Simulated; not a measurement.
**C₆H₁₈HfN₂O₂ (SMILES CC(C)[NH][Hf]([OH])([OH])[NH]C(C)C): density, localisation and related maps**

The calculation's input:

```
crystal:
  periodic: [false, false, false]
  atoms:
    - {symbol: C, position_ang: [-1.586622, -0.272768, -1.586540]}
    - {symbol: C, position_ang: [-2.606129, -0.007305, -0.492032]}
    - {symbol: C, position_ang: [-2.982484, -1.300665, 0.220079]}
    - {symbol: N, position_ang: [-2.085231, 0.984082, 0.429875]}
    - {symbol: Hf, position_ang: [-0.194712, 1.704465, 0.774392]}
    - {symbol: O, position_ang: [-0.337656, 2.596369, 2.490029]}
    - {symbol: O, position_ang: [0.405845, 2.794120, -0.722538]}
    - {symbol: N, position_ang: [1.166503, 0.180572, 0.912132]}
    - {symbol: C, position_ang: [2.036648, -0.396034, -0.098512]}
    - {symbol: C, position_ang: [3.487173, 0.028007, 0.098177]}
    - {symbol: C, position_ang: [1.914443, -1.913609, -0.138048]}
    - {symbol: H, position_ang: [-1.333802, 0.648191, -2.118816]}
    - {symbol: H, position_ang: [-1.965616, -0.992810, -2.314717]}
    - {symbol: H, position_ang: [-0.669572, -0.689963, -1.156926]}
    - {symbol: H, position_ang: [-3.513388, 0.388085, -0.975290]}
    - {symbol: H, position_ang: [-3.717352, -1.112017, 1.007137]}
    - {symbol: H, position_ang: [-2.095777, -1.740378, 0.685805]}
    - {symbol: H, position_ang: [-3.410984, -2.030031, -0.473884]}
    - {symbol: H, position_ang: [-2.797525, 1.257957, 1.097403]}
    - {symbol: H, position_ang: [-0.182661, 3.331817, 3.074173]}
    - {symbol: H, position_ang: [0.185614, 3.287049, -1.506921]}
    - {symbol: H, position_ang: [1.355923, -0.239825, 1.816024]}
    - {symbol: H, position_ang: [1.708470, -0.004716, -1.070509]}
    - {symbol: H, position_ang: [3.858573, -0.329498, 1.064126]}
    - {symbol: H, position_ang: [3.571003, 1.116288, 0.085379]}
    - {symbol: H, position_ang: [4.134215, -0.380525, -0.683547]}
    - {symbol: H, position_ang: [2.244172, -2.343128, 0.814049]}
    - {symbol: H, position_ang: [2.532340, -2.345213, -0.930064]}
    - {symbol: H, position_ang: [0.878579, -2.218517, -0.300455]}
basis:
  gaussian: {orbitals: def2-TZVPP}
hamiltonian: {xc: pbe0, dispersion: d4}
output: {orbitals: {seedname: orbitals}}
```

Run with:

```sh
dft run in.yaml --threads 11 --pin off --events-out ev --progress --plain --max-ram 174080MiB --backend cuda --devices 0, --max-vram 75GiB
```

Geometry: PBE0-D4/def2-TZVP; core potentials replace the inner electrons of Hf.

Level of theory: RKS PBE0-D4/def2-TZVPP.

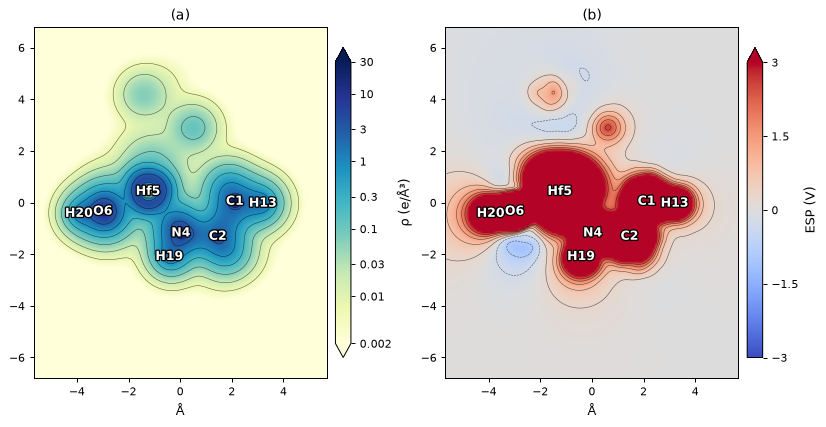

Figure 1. (a) electron density; (b) electrostatic potential on the plane of atoms Hf5, N4 and H19.

### What does the map show?

- The section cuts through C, N, Hf, O and H sites.
- C–N (1.45 Å): the density is about 1.9 e/Å³ at the midpoint.
- C–C (1.52 Å): ρ at the midpoint is about 1.7 e/Å³.
- Hf–O (1.94 Å): the density is about 0.85 e/Å³ at the midpoint.
- Hf–N (2.05 Å): the density is about 0.78 e/Å³ at the midpoint.
- O–H (0.95 Å): the density is about 3.8 e/Å³ at the midpoint.
- In this plane, outside the dense part of the molecule, the potential is most negative (−1.1 V) near O6.

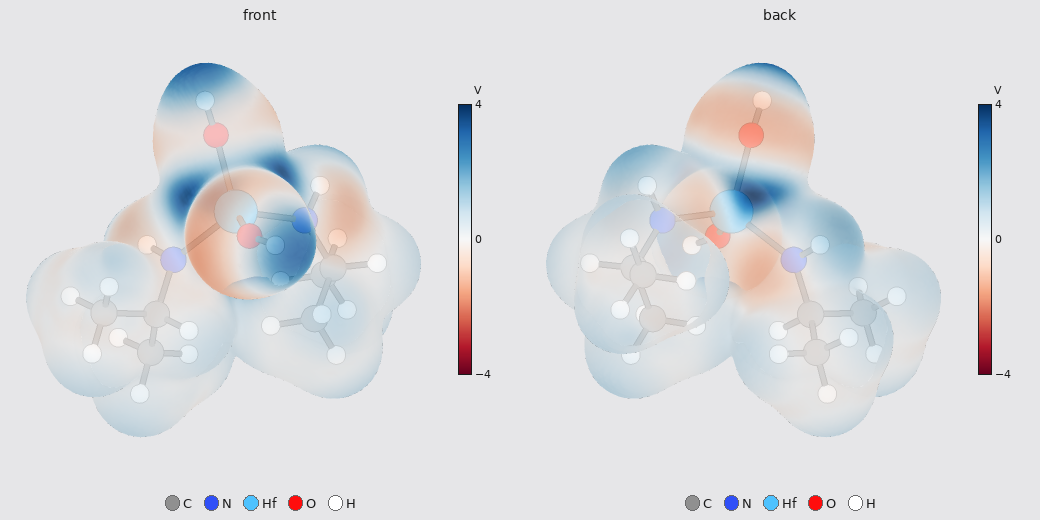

Figure 2. The molecular electrostatic potential painted on the density surface at 0.004 e/bohr³, seen from the front and from behind; red is negative and blue positive.

### Which sites attract a positive test charge, and which a negative one?

A positive charge is drawn to the negative regions and a negative charge to the positive ones. The most negative region (about −1.5 V) lies over O7, the most positive (about +3.4 V) over Hf5. O7 is a likely acceptor of a hydrogen bond.

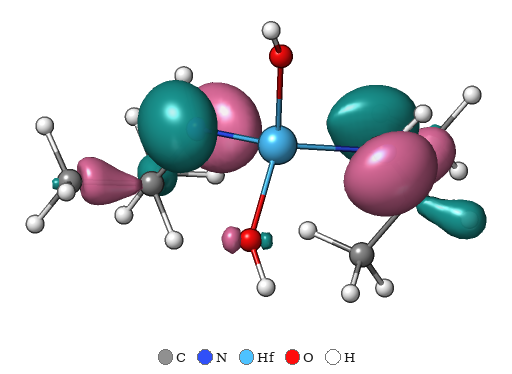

Figure 3. The HOMO at ±0.15 Å⁻³ᐟ² (teal and pink are the two phases), seen from one side.

### Where does this orbital lie, and at what energy?

By Hirshfeld shares it lies mainly on N4 (about 30 %), N8 (about 30 %) and Hf5 (about 10 %). Its energy is −5.97 eV.

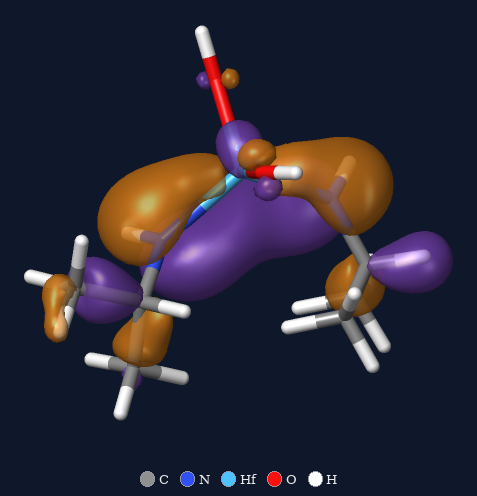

Figure 4. The HOMO−1 at ±0.1 Å⁻³ᐟ² (orange and purple are the two phases), seen at a tilt.

### What is the character of this orbital?

It lies mainly on N8 (about 25 %), N4 (about 25 %) and Hf5 (about 15 %). Its energy is −6.67 eV.

The PBE0-D4/def2-TZVPP single point behind this (29 atoms in its input) took 8.5 s on one NVIDIA H100 GPU, with 11 threads of AMD EPYC 7R13. The host was shared, so the time is rough. The program was a development build.
